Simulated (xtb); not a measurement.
# Run report: C$_{3}$H$_{10}$GaN, energy and gradient calculation

- system: C$_{3}$H$_{10}$GaN, SMILES C=C[CH2][GaH2-][NH3+]
- method: GFN2-xTB (xtb 6.7.1 later snapshot)

The geometry was optimised with GFN2-xTB.

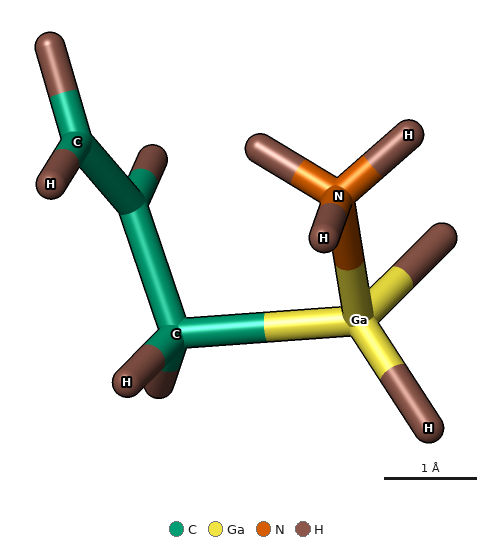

Figure 1. The structure as given in the input (stick view, seen at a tilt). Sticks mark near contacts. Bond lengths as drawn: C–C 1.33 to 1.48 Å, C–Ga 2.05 Å, C–H 1.08 to 1.10 Å, Ga–H 1.55 Å, Ga–N 2.14 Å and H–N 1.02 to 1.03 Å.

**Summary**

| quantity | value |
| --- | --- |
| outcome | converged |
| electrons treated | 30 |
| total energy | −15.580371 hartree |
| dispersion energy | −0.009278 hartree |
| basis functions | 36 |
| largest force | 0.001 eV/Å |
| HOMO | −9.91 eV |
| LUMO | −5.50 eV |
| dipole moment | 4.93 D |
| hardware | 1 thread of Arm Neoverse V1, 24 GiB of memory available, shared host |
| peak memory | 0.072 GiB |

**Notes**

Settings noted for this run: method = gfn2-xtb; task = gradient; x = {"accuracy": 3}; geo = {"prev": "A"}.

**The input (struc.xyz)**
```
15

C     -0.24701     1.32623     1.44205
C     -0.02331     0.01436     1.47402
C      1.06591    -0.68440     0.75647
Ga     0.21296    -1.37653    -0.97040
N     -0.63978     0.49328    -1.57468
H     -1.07593     1.77783     1.96243
H      0.44296     2.00714     0.96240
H     -0.71698    -0.62296     2.01333
H      1.46888    -1.49332     1.37413
H      1.88816     0.00333     0.52195
H     -1.10712    -2.19257    -0.88303
H      1.08004    -1.71506    -2.21418
H     -0.80664     0.95855    -0.67041
H     -0.01655     1.08323    -2.12343
H     -1.52557     0.42089    -2.07068
```

**File xcontrol**
```
$chrg 0
$spin 0
$end
```

Run as:
```bash
xtb struc.xyz --gfn 2 --grad --acc 3 --input xcontrol | tee out.txt
```

**Output**
```
* xtb version 6.7.1
   ID    Z sym.   atoms
    1    6 C      1-3
    2   31 Ga     4
    3    7 N      5
    4    1 H      6-15

           -------------------------------------------------
          |                Calculation Setup                |
           -------------------------------------------------

          program call               : xtb struc.xyz --gfn 2 --grad --acc 3 --input xcontrol
          coordinate file            : struc.xyz
          omp threads                :                     1

           -------------------------------------------------
          |                 G F N 2 - x T B                 |
           -------------------------------------------------

      * Hamiltonian:
        H0-scaling (s, p, d)           1.850000    2.230000    2.230000
        zeta-weighting                 0.500000
      * Dispersion:
        s8                             2.700000
        a1                             0.520000
        a2                             5.000000
        s9                             5.000000
      * Repulsion:
        kExp                           1.500000    1.000000
        rExp                           1.000000
      * Coulomb:
        alpha                          2.000000
        third order                    shell-resolved
        anisotropic                    true
        a3                             3.000000
        a5                             4.000000
        cn-shift                       1.200000
        cn-exp                         4.000000
        max-rad                        5.000000

          ...................................................
          :                      SETUP                      :
          :.................................................:
          :  # basis functions                  36          :
          :  # atomic orbitals                  35          :
          :  # shells                           21          :
          :  # electrons                        30          :
          :  max. iterations                   250          :
          :  Hamiltonian                  GFN2-xTB          :
          :  restarted?                      false          :
          :  GBSA solvation                  false          :
          :  PC potential                    false          :
          :  electronic temp.          300.0000000     K    :
          :  accuracy                    3.0000000          :
          :  -> integral cutoff          0.2022879E+02      :
          :  -> integral neglect         0.3000000E-07      :
          :  -> SCF convergence          0.3000000E-05 Eh   :
          :  -> wf. convergence          0.3000000E-03 e    :
          :  Broyden damping             0.4000000          :
          :  net charge                          0          :
          :  unpaired electrons                  0          :
          ...................................................

 iter      E             dE          RMSdq      gap      omega  full diag
   1    -15.6706411 -0.156706E+02  0.517E+00    4.72       0.0  T
   2    -15.7928186 -0.122178E+00  0.564E+00    4.43       1.0  T
   3    -15.7963103 -0.349163E-02  0.485E+00    4.43       1.0  T
   4    -15.7844263  0.118840E-01  0.131E+00    4.36       1.0  T
   5    -15.7985760 -0.141498E-01  0.544E-01    4.39       1.0  T
   6    -15.7987773 -0.201296E-03  0.127E-01    4.41       1.0  T
   7    -15.7987872 -0.983222E-05  0.627E-02    4.40       1.0  T
   8    -15.7987917 -0.448820E-05  0.290E-02    4.41       1.0  T
   9    -15.7987932 -0.154744E-05  0.109E-02    4.41       2.4  T
  10    -15.7987936 -0.398454E-06  0.664E-03    4.41       3.9  T
  11    -15.7987937 -0.601076E-07  0.902E-04    4.41      28.6  T
  12    -15.7987937 -0.149190E-08  0.525E-04    4.41      49.2  T

   *** convergence criteria satisfied after 12 iterations ***

         #    Occupation            Energy/Eh            Energy/eV
      -------------------------------------------------------------
         1        2.0000           -0.6681069             -18.1801
       ...           ...                  ...                  ...
         9        2.0000           -0.4734066             -12.8820
        10        2.0000           -0.4686445             -12.7525
        11        2.0000           -0.4465252             -12.1506
        12        2.0000           -0.4298352             -11.6964
        13        2.0000           -0.4201704             -11.4334
        14        2.0000           -0.3978698             -10.8266
        15        2.0000           -0.3642877              -9.9128 (HOMO)
        16                         -0.2021492              -5.5008 (LUMO)
        17                         -0.1272556              -3.4628
        18                         -0.0884561              -2.4070
        19                         -0.0565241              -1.5381
        20                         -0.0050069              -0.1362
       ...                                ...                  ...
        35                          1.3601282              37.0110
      -------------------------------------------------------------
                  HL-Gap            0.1621385 Eh            4.4120 eV
             Fermi-level           -0.2832185 Eh           -7.7068 eV

 SCC (total)                   0 d,  0 h,  0 min,  0.007 sec
 SCC setup                      ...        0 min,  0.000 sec (  1.114%)
 Dispersion                     ...        0 min,  0.000 sec (  0.869%)
 classical contributions        ...        0 min,  0.000 sec (  0.170%)
 integral evaluation            ...        0 min,  0.001 sec ( 12.544%)
 iterations                     ...        0 min,  0.004 sec ( 58.323%)
 molecular gradient             ...        0 min,  0.002 sec ( 25.756%)
 printout                       ...        0 min,  0.000 sec (  1.043%)

         :::::::::::::::::::::::::::::::::::::::::::::::::::::
         ::                     SUMMARY                     ::
         :::::::::::::::::::::::::::::::::::::::::::::::::::::
         :: total energy             -15.580371452966 Eh    ::
         :: gradient norm              0.000032083782 Eh/a0 ::
         :: HOMO-LUMO gap              4.412013639533 eV    ::
         ::.................................................::
         :: SCC energy               -15.798765608394 Eh    ::
         :: -> isotropic ES            0.026958805014 Eh    ::
         :: -> anisotropic ES          0.006912613309 Eh    ::
         :: -> anisotropic XC          0.009940012265 Eh    ::
         :: -> dispersion             -0.009277871309 Eh    ::
         :: repulsion energy           0.218394155428 Eh    ::
         :: add. restraining           0.000000000000 Eh    ::
         :: total charge               0.000000000000 e     ::
         :::::::::::::::::::::::::::::::::::::::::::::::::::::

           -------------------------------------------------
          |                Property Printout                |
           -------------------------------------------------

    * Orbital Energies and Occupations

         #    Occupation            Energy/Eh            Energy/eV
      -------------------------------------------------------------
         1        2.0000           -0.6681069             -18.1801
       ...           ...                  ...                  ...
         3        2.0000           -0.5796778             -15.7738
         4        2.0000           -0.5764333             -15.6855
         5        2.0000           -0.5739711             -15.6185
         6        2.0000           -0.5473974             -14.8954
         7        2.0000           -0.5361895             -14.5905
         8        2.0000           -0.5006108             -13.6223
         9        2.0000           -0.4734066             -12.8820
        10        2.0000           -0.4686445             -12.7525
        11        2.0000           -0.4465252             -12.1506
        12        2.0000           -0.4298352             -11.6964
        13        2.0000           -0.4201704             -11.4334
        14        2.0000           -0.3978698             -10.8266
        15        2.0000           -0.3642877              -9.9128 (HOMO)
        16                         -0.2021492              -5.5008 (LUMO)
        17                         -0.1272556              -3.4628
        18                         -0.0884561              -2.4070
        19                         -0.0565241              -1.5381
        20                         -0.0050069              -0.1362
        21                          0.0098139               0.2670
        22                          0.0454548               1.2369
        23                          0.0947161               2.5774
        24                          0.1352764               3.6811
        25                          0.1568532               4.2682
        26                          0.1694964               4.6122
       ...                                ...                  ...
        35                          1.3601282              37.0110
      -------------------------------------------------------------
                  HL-Gap            0.1621385 Eh            4.4120 eV
             Fermi-level           -0.2832185 Eh           -7.7068 eV

     #   Z          covCN         q      C6AA      α(0)
     1   6          2.836    -0.125    31.180     9.151
     2   6          2.955    -0.009    28.232     8.715
     3   6          3.680    -0.103    22.700     6.824
     4  31          3.463    -0.099   221.409    33.369
     5   7          3.310    -0.282    27.253     7.754
     6   1          0.926     0.017     2.772     2.603
     7   1          0.925     0.017     2.778     2.606
     8   1          0.925     0.038     2.479     2.462
     9   1          0.924     0.043     2.404     2.425
    10   1          0.924     0.044     2.397     2.421
    11   1          0.905    -0.095     5.408     3.638
    12   1          0.905    -0.082     4.990     3.495
    13   1          0.859     0.222     0.999     1.566
    14   1          0.860     0.206     1.074     1.623
    15   1          0.860     0.207     1.071     1.621

 Mol. C6AA /au·bohr⁶  :       2583.256979
 Mol. C8AA /au·bohr⁸  :     100247.994643
 Mol. α(0) /au        :         90.273651

Wiberg/Mayer (AO) data.
largest (>0.10) Wiberg bond orders for each atom

 ---------------------------------------------------------------------------
     #   Z sym  total        # sym  WBO       # sym  WBO       # sym  WBO
 ---------------------------------------------------------------------------
     1   6      3.982 --     2      1.861     6      0.977     7      0.969
     2   6      3.990 --     1      1.861     3      1.062     8      0.955
     3   6      3.965 --     2      1.062     9      0.926    10      0.926
                             4      0.835
     4  31      3.337 --     3      0.835    11      0.823    12      0.818
                             5      0.548
     5   7      3.403 --    15      0.936    14      0.935    13      0.895
                             4      0.548
     6   1      1.000 --     1      0.977
     7   1      1.000 --     1      0.969
     8   1      0.999 --     2      0.955
     9   1      0.998 --     3      0.926
    10   1      0.998 --     3      0.926
    11   1      0.991 --     4      0.823
    12   1      0.993 --     4      0.818
    13   1      0.951 --     5      0.895
    14   1      0.957 --     5      0.935
    15   1      0.957 --     5      0.936
 ---------------------------------------------------------------------------

Topologies differ in total number of bonds
Writing topology from bond orders to xtbtopo.mol

molecular dipole:
                 x           y           z       tot (Debye)
 q only:       -0.554       1.423      -0.514
   full:       -0.606       1.799      -0.388       4.925
molecular quadrupole (traceless):
                xx          xy          yy          xz          yz          zz
 q only:        1.413      -1.336      -3.778       3.378      -7.701       2.365
  q+dip:        2.075      -1.186      -4.220       3.134      -9.815       2.145
   full:        1.531      -2.396      -3.309       4.175     -10.771       1.778

           -------------------------------------------------
          | TOTAL ENERGY              -15.580371452966 Eh   |
          | GRADIENT NORM               0.000032083782 Eh/α |
          | HOMO-LUMO GAP               4.412013639533 eV   |
           -------------------------------------------------

------------------------------------------------------------------------
------------------------------------------------------------------------
 total:
 *  cpu-time:     0 d,  0 h,  0 min,  0.016 sec
 * ratio c/w:     1.000 speedup
 SCF:
 *  cpu-time:     0 d,  0 h,  0 min,  0.007 sec
 * ratio c/w:     1.000 speedup
```

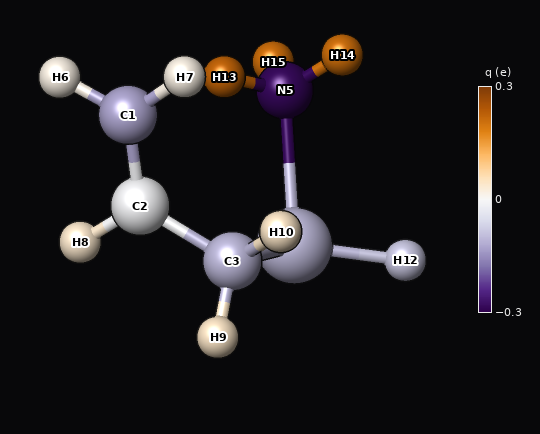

Figure 2. Mulliken charges, as the colour of each atom (ball-and-stick view, seen at a tilt; atoms are numbered from 1 in the order of the input). By element: C −0.13 to −0.01, Ga −0.10, N −0.28 and H −0.10 to +0.22 e.
